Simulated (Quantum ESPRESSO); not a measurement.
Fields calculation, with input and output: GaH2OF3

The run: fields calculation of GaH2OF3 (7 atoms in the cell). Method and program: Kohn-Sham DFT of a periodic cell, BLYP with D2, SG15 PBE 1.2, no spin polarisation (Quantum ESPRESSO 7.5).

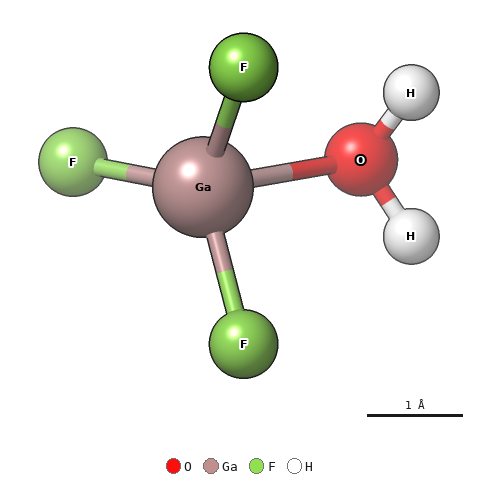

Fig. 1: The input geometry (ball-and-stick view of the molecule without its box, seen at a tilt). An atom can appear more than once, as a periodic image. Bond lengths as drawn: F–Ga 1.74 to 1.75 Å, Ga–O 2.04 Å and H–O 0.97 Å.

**Input**
```
&CONTROL
  calculation = 'scf'
  prefix = 'pwscf'
  outdir = './tmp'
  pseudo_dir = './pseudo'
  tprnfor = .true.
  disk_io = 'low'
/
&SYSTEM
  ibrav = 0
  celldm(1) = 8
  nat = 7
  ntyp = 4
  ecutwfc = 88
  nbnd = 30
  input_dft = 'blyp'
  occupations = 'fixed'
  vdw_corr = 'grimme-d2'
  london_s6 = 1.2
/
&ELECTRONS
  conv_thr = 1.4d-09
  electron_maxstep = 120
  mixing_beta = 0.5
  diago_david_ndim = 4
/
ATOMIC_SPECIES
O     15.9990 O_ONCV_PBE-1.2.upf
Ga    69.7230 Ga_ONCV_PBE-1.2.upf
F     18.9984 F_ONCV_PBE-1.2.upf
H      1.0080 H_ONCV_PBE-1.2.upf
CELL_PARAMETERS alat
  2.8345891869387   0.0000000000000   0.0000000000000
  0.0000000000000   3.0708049525169   0.0000000000000
  0.0000000000000   0.0000000000000   2.8345891869387
ATOMIC_POSITIONS crystal
O      0.4026625000    0.5522384600    0.5450000000
Ga     0.5204291700    0.4581307700    0.4763500000
F      0.5584958300    0.4044769200    0.6048333300
F      0.4512541700    0.3803769200    0.3809833300
F      0.6002125000    0.5607000000    0.4251166700
H      0.4019541700    0.5416692300    0.6246833300
H      0.4237208300    0.6228538500    0.5313500000
K_POINTS gamma
```

**File pp_density.in**
```
&INPUTPP
  prefix = 'pwscf'
  outdir = './tmp'
  filplot = 'density.dat'
  plot_num = 0
/
&PLOT
  nfile = 1
  filepp(1) = 'density.dat'
  iflag = 3
  output_format = 6
  fileout = 'density.cube'
/
```

**File pp_potential.in**
```
&INPUTPP
  prefix = 'pwscf'
  outdir = './tmp'
  filplot = 'potential.dat'
  plot_num = 11
/
&PLOT
  nfile = 1
  filepp(1) = 'potential.dat'
  iflag = 3
  output_format = 6
  fileout = 'potential.cube'
/
```

**File pp_elf.in**
```
&INPUTPP
  prefix = 'pwscf'
  outdir = './tmp'
  filplot = 'elf.dat'
  plot_num = 8
/
&PLOT
  nfile = 1
  filepp(1) = 'elf.dat'
  iflag = 3
  output_format = 6
  fileout = 'elf.cube'
/
```

**File pp_potential_ks.in**
```
&INPUTPP
  prefix = 'pwscf'
  outdir = './tmp'
  filplot = 'potential_ks.dat'
  plot_num = 1
/
&PLOT
  nfile = 1
  filepp(1) = 'potential_ks.dat'
  iflag = 3
  output_format = 6
  fileout = 'potential_ks.cube'
/
```

Launch command:
```bash
OMP_NUM_THREADS=1 pw.x -in pw.in > pw.out
OMP_NUM_THREADS=1 pp.x -in pp_density.in > pp_density.out
OMP_NUM_THREADS=1 pp.x -in pp_potential.in > pp_potential.out
OMP_NUM_THREADS=1 pp.x -in pp_elf.in > pp_elf.out
OMP_NUM_THREADS=1 pp.x -in pp_potential_ks.in > pp_potential_ks.out
```

**The program's output**
```
This program is part of the open-source Quantum ESPRESSO suite
     for quantum simulation of materials; please cite
         "P. Giannozzi et al., J. Phys.:Condens. Matter 21 395502 (2009);
         "P. Giannozzi et al., J. Phys.:Condens. Matter 29 465901 (2017);
         "P. Giannozzi et al., J. Chem. Phys. 152 154105 (2020);
          URL
     in publications or presentations arising from this work. More details at

     IMPORTANT: XC functional enforced from input :
     Exchange-correlation= BLYP
                           (   1   3   1   3   0   0   0)
     Any further DFT definition will be discarded
     Please, verify this is what you really want

     gamma-point specific algorithms are used

     G-vector sticks info
     --------------------
     sticks:   dense  smooth     PW     G-vecs:    dense   smooth      PW
     Sum       15593   15593   3891              1408827  1408827  176097

     Using Slab Decomposition

     bravais-lattice index     =            0
     lattice parameter (alat)  =       8.0000  a.u.
     unit-cell volume          =   12632.8822 (a.u.)^3
     number of atoms/cell      =            7
     number of atomic types    =            4
     number of electrons       =        42.00
     number of Kohn-Sham states=           30
     kinetic-energy cutoff     =      88.0000  Ry
     charge density cutoff     =     352.0000  Ry
     scf convergence threshold =      1.4E-09
     mixing beta               =       0.5000
     number of iterations used =            8  plain     mixing
     Exchange-correlation= BLYP
                           (   1   3   1   3   0   0   0)

     celldm(1)=   8.000000  celldm(2)=   0.000000  celldm(3)=   0.000000
     celldm(4)=   0.000000  celldm(5)=   0.000000  celldm(6)=   0.000000

     crystal axes: (cart. coord. in units of alat)
               a(1) = (   2.834589   0.000000   0.000000 )
               a(2) = (   0.000000   3.070805   0.000000 )
               a(3) = (   0.000000   0.000000   2.834589 )

     reciprocal axes: (cart. coord. in units 2 pi/alat)
               b(1) = (  0.352785  0.000000  0.000000 )
               b(2) = (  0.000000  0.325648  0.000000 )
               b(3) = (  0.000000  0.000000  0.352785 )

     PseudoPot. # 1 for O  read from file:
     O_ONCV_PBE-1.2.upf
     Pseudo is Norm-conserving, Zval =  6.0
     Generated using ONCVPSP code by D. R. Hamann
     Using radial grid of  602 points,  4 beta functions with:
                l(1) =   0
                l(2) =   0
                l(3) =   1
                l(4) =   1

     PseudoPot. # 2 for Ga read from file:
     Ga_ONCV_PBE-1.2.upf
     Pseudo is Norm-conserving, Zval = 13.0
     Generated using ONCVPSP code by D. R. Hamann
     Using radial grid of  602 points,  6 beta functions with:
                l(1) =   0
                l(2) =   0
                l(3) =   1
                l(4) =   1
                l(5) =   2
                l(6) =   2

     PseudoPot. # 3 for F  read from file:
     F_ONCV_PBE-1.2.upf
     Pseudo is Norm-conserving, Zval =  7.0
     Generated using ONCVPSP code by D. R. Hamann
     Using radial grid of  602 points,  4 beta functions with:
                l(1) =   0
                l(2) =   0
                l(3) =   1
                l(4) =   1

     PseudoPot. # 4 for H  read from file:
     H_ONCV_PBE-1.2.upf
     Pseudo is Norm-conserving, Zval =  1.0
     Generated using ONCVPSP code by D. R. Hamann
     Using radial grid of  602 points,  2 beta functions with:
                l(1) =   0
                l(2) =   0

     atomic species   valence    mass     pseudopotential
     O                 6.00    15.99900     O ( 1.00)
     Ga               13.00    69.72300     Ga( 1.00)
     F                 7.00    18.99840     F ( 1.00)
     H                 1.00     1.00800     H ( 1.00)

     No symmetry found

   Cartesian axes

     site n.     atom                  positions (alat units)
         1        O      tau(   1) = (   1.1413828   1.6958166   1.5448511  )
         2        Ga     tau(   2) = (   1.4752029   1.4068302   1.3502566  )
         3        F      tau(   3) = (   1.5831062   1.2420697   1.7144540  )
         4        F      tau(   4) = (   1.2791202   1.1680633   1.0799312  )
         5        F      tau(   5) = (   1.7013559   1.7218003   1.2050311  )
         6        H      tau(   6) = (   1.1393749   1.6633606   1.7707206  )
         7        H      tau(   7) = (   1.2010745   1.9126627   1.5061590  )

     -------------------------------------------------
     Parameters for Dispersion (Grimme-D2) Correction:
     -------------------------------------------------
       atom      VdW radius       C_6

        O          2.536         24.284
        Ga         3.118        589.405
        F          2.432         26.018
        H          1.892          4.857

     number of k points=     1
                       cart. coord. in units 2pi/alat
        k(    1) = (   0.0000000   0.0000000   0.0000000), wk =   2.0000000

     Dense  grid:   704414 G-vectors     FFT dimensions: ( 135, 150, 135)

     Initial potential from superposition of free atoms

     starting charge      41.9179, renormalised to      42.0000

     negative rho (up, down):  1.231E-03 0.000E+00
     Starting wfcs are random

     Self-consistent Calculation

     iteration #  1     ecut=    88.00 Ry     beta= 0.50
     Davidson diagonalization with overlap
     ethr =  1.00E-02,  avg # of iterations = 12.0

     negative rho (up, down):  4.075E-04 0.000E+00

     total energy              =    -308.73690248 Ry
     estimated scf accuracy    <       0.96210852 Ry

     iteration #  2     ecut=    88.00 Ry     beta= 0.50
     Davidson diagonalization with overlap
     ethr =  2.29E-03,  avg # of iterations =  2.0

     negative rho (up, down):  1.928E-04 0.000E+00

     total energy              =    -308.98291739 Ry
     estimated scf accuracy    <       0.16441596 Ry

     iteration #  3     ecut=    88.00 Ry     beta= 0.50
     Davidson diagonalization with overlap
     ethr =  3.91E-04,  avg # of iterations =  2.0

     negative rho (up, down):  7.029E-06 0.000E+00

     total energy              =    -309.00875526 Ry
     estimated scf accuracy    <       0.01329275 Ry

     iteration #  4     ecut=    88.00 Ry     beta= 0.50
     Davidson diagonalization with overlap
     ethr =  3.16E-05,  avg # of iterations =  7.0

     negative rho (up, down):  2.818E-06 0.000E+00

     total energy              =    -309.00973255 Ry
     estimated scf accuracy    <       0.00081945 Ry

     iteration #  5     ecut=    88.00 Ry     beta= 0.50
     Davidson diagonalization with overlap
     ethr =  1.95E-06,  avg # of iterations =  6.0

     negative rho (up, down):  1.843E-06 0.000E+00

     total energy              =    -309.00985331 Ry
     estimated scf accuracy    <       0.00005145 Ry

     iteration #  6     ecut=    88.00 Ry     beta= 0.50
     Davidson diagonalization with overlap
     ethr =  1.23E-07,  avg # of iterations =  2.0

     negative rho (up, down):  1.058E-07 0.000E+00

     total energy              =    -309.00986327 Ry
     estimated scf accuracy    <       0.00000610 Ry

     iteration #  7     ecut=    88.00 Ry     beta= 0.50
     Davidson diagonalization with overlap
     ethr =  1.45E-08,  avg # of iterations =  2.0

     total energy              =    -309.00986413 Ry
     estimated scf accuracy    <       0.00000080 Ry

     iteration #  8     ecut=    88.00 Ry     beta= 0.50
     Davidson diagonalization with overlap
     ethr =  1.91E-09,  avg # of iterations =  2.0

     total energy              =    -309.00986438 Ry
     estimated scf accuracy    <       0.00000005 Ry

     iteration #  9     ecut=    88.00 Ry     beta= 0.50
     Davidson diagonalization with overlap
     ethr =  1.30E-10,  avg # of iterations =  2.0

     total energy              =    -309.00986441 Ry
     estimated scf accuracy    <          9.1E-09 Ry

     iteration # 10     ecut=    88.00 Ry     beta= 0.50
     Davidson diagonalization with overlap
     ethr =  2.16E-11,  avg # of iterations =  2.0

     End of self-consistent calculation

          k = 0.0000 0.0000 0.0000 ( 88049 PWs)   bands (ev):

   -28.1224 -27.8394 -27.8285 -27.7744 -19.7437 -19.7356 -19.7232 -19.6067
   -19.6019 -15.6585 -13.1100 -11.2868 -10.3625  -9.9390  -9.7621  -8.8056
    -8.6774  -8.6226  -8.5696  -8.5452  -8.4371  -2.1167  -0.8704   0.2388
     0.4394   0.7818   1.0176   1.1667   1.2717   1.5109

     highest occupied, lowest unoccupied level (ev):    -8.4371   -2.1167

!    total energy              =    -309.00986444 Ry
     estimated scf accuracy    <          2.9E-10 Ry

     The total energy is the sum of the following terms:
     one-electron contribution =    -797.98212158 Ry
     hartree contribution      =     409.64491565 Ry
     xc contribution           =     -54.15764048 Ry
     ewald contribution        =     133.49654398 Ry
     Dispersion Correction     =      -0.01156200 Ry

     convergence has been achieved in  10 iterations

     Forces acting on atoms (cartesian axes, Ry/au):

     atom    1 type  1   force =    -0.01316159   -0.00460399   -0.00742583
     atom    2 type  2   force =     0.00271603   -0.00385470   -0.00541037
     atom    3 type  3   force =     0.00735907   -0.01110389    0.02081116
     atom    4 type  3   force =    -0.01142988   -0.01425107   -0.01592866
     atom    5 type  3   force =     0.01388901    0.01770555   -0.00853315
     atom    6 type  4   force =    -0.00197857   -0.00126582    0.01817656
     atom    7 type  4   force =     0.00260592    0.01737392   -0.00168971

     Total force =     0.052208     Total SCF correction =     0.000035

=------------------------------------------------------------------------------=
   JOB DONE.
=------------------------------------------------------------------------------=
```

**File pp_potential.out**
```
This program is part of the open-source Quantum ESPRESSO suite
     for quantum simulation of materials; please cite
         "P. Giannozzi et al., J. Phys.:Condens. Matter 21 395502 (2009);
         "P. Giannozzi et al., J. Phys.:Condens. Matter 29 465901 (2017);
         "P. Giannozzi et al., J. Chem. Phys. 152 154105 (2020);
          URL
     in publications or presentations arising from this work. More details at

     ./tmp/pwscf.save/

     IMPORTANT: XC functional enforced from input :
     Exchange-correlation= BLYP
                           (   1   3   1   3   0   0   0)
     Any further DFT definition will be discarded
     Please, verify this is what you really want

     G-vector sticks info
     --------------------
     sticks:   dense  smooth     PW     G-vecs:    dense   smooth      PW
     Sum       15593   15593   3891              1408827  1408827  176097

     Using Slab Decomposition

     Calling punch_plot, plot_num =  11
     Writing data to file  potential.dat
     Reading data from file  potential.dat

     Writing data to be plotted to file potential.cube
     Plot Type: 3D                     Output format: Gaussian cube

=------------------------------------------------------------------------------=
   JOB DONE.
=------------------------------------------------------------------------------=
```

**File pp_elf.out**
```
This program is part of the open-source Quantum ESPRESSO suite
     for quantum simulation of materials; please cite
         "P. Giannozzi et al., J. Phys.:Condens. Matter 21 395502 (2009);
         "P. Giannozzi et al., J. Phys.:Condens. Matter 29 465901 (2017);
         "P. Giannozzi et al., J. Chem. Phys. 152 154105 (2020);
          URL
     in publications or presentations arising from this work. More details at

     ./tmp/pwscf.save/

     IMPORTANT: XC functional enforced from input :
     Exchange-correlation= BLYP
                           (   1   3   1   3   0   0   0)
     Any further DFT definition will be discarded
     Please, verify this is what you really want

     G-vector sticks info
     --------------------
     sticks:   dense  smooth     PW     G-vecs:    dense   smooth      PW
     Sum       15593   15593   3891              1408827  1408827  176097

     Using Slab Decomposition

     Calling punch_plot, plot_num =   8
     Message from routine do_elf_kin:
     elf/kin + US not fully implemented
     Writing data to file  elf.dat
     Reading data from file  elf.dat

     Writing data to be plotted to file elf.cube
     Plot Type: 3D                     Output format: Gaussian cube

=------------------------------------------------------------------------------=
   JOB DONE.
=------------------------------------------------------------------------------=
```

**File pp_potential_ks.out**
```
This program is part of the open-source Quantum ESPRESSO suite
     for quantum simulation of materials; please cite
         "P. Giannozzi et al., J. Phys.:Condens. Matter 21 395502 (2009);
         "P. Giannozzi et al., J. Phys.:Condens. Matter 29 465901 (2017);
         "P. Giannozzi et al., J. Chem. Phys. 152 154105 (2020);
          URL
     in publications or presentations arising from this work. More details at

     ./tmp/pwscf.save/

     IMPORTANT: XC functional enforced from input :
     Exchange-correlation= BLYP
                           (   1   3   1   3   0   0   0)
     Any further DFT definition will be discarded
     Please, verify this is what you really want

     G-vector sticks info
     --------------------
     sticks:   dense  smooth     PW     G-vecs:    dense   smooth      PW
     Sum       15593   15593   3891              1408827  1408827  176097

     Using Slab Decomposition

     Calling punch_plot, plot_num =   1
     Writing data to file  potential_ks.dat
     Reading data from file  potential_ks.dat

     Writing data to be plotted to file potential_ks.cube
     Plot Type: 3D                     Output format: Gaussian cube

=------------------------------------------------------------------------------=
   JOB DONE.
=------------------------------------------------------------------------------=
```

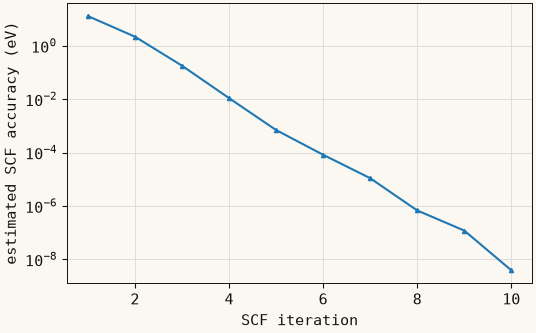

Fig. 2: Convergence of the self-consistent field: estimated SCF accuracy against the iteration. The field takes 10 iterations in all.

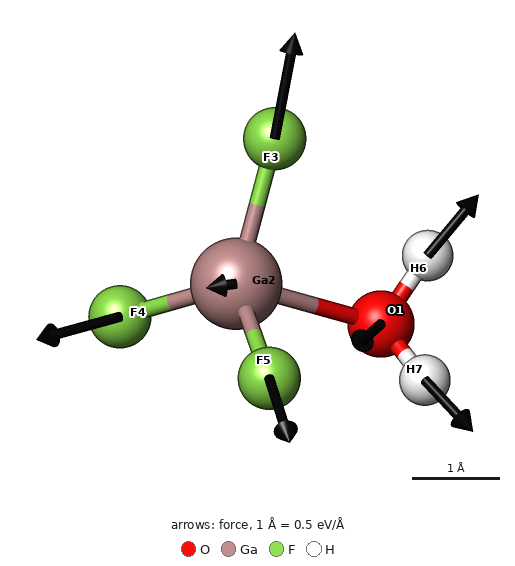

Fig. 3: Forces on the atoms as black arrows (ball-and-stick view of the molecule without its box, seen at a tilt; atoms are numbered from 1 in the order of the input). The largest act on F3 (0.64 eV/Å); F4, F5 (0.62 eV/Å); H6 (0.47 eV/Å); H7 (0.45 eV/Å), among others. The geometry is not a stationary point of this energy.

**Results in brief**

```tsv
quantity	value
outcome	converged
electrons treated	42
free energy	−4204.2934 eV
gap on the k-point mesh	6.32 eV
dipole moment	4.81 Debye
largest force (length of the vector)	0.635 eV/Å
hardware	1 thread of Intel Xeon @ 2.50GHz (Skylake/Cascade Lake), 12 GiB of memory available, shared host
wall time	2.4 min
peak memory	1 GiB
```

**Remarks**

Settings chosen away from the usual ones: diago_david_ndim set to 4. Further notes kept with the run: potentials made for another functional. Notes on the run: negative rho. Points of doubt noted for this run: potentials made for another functional.
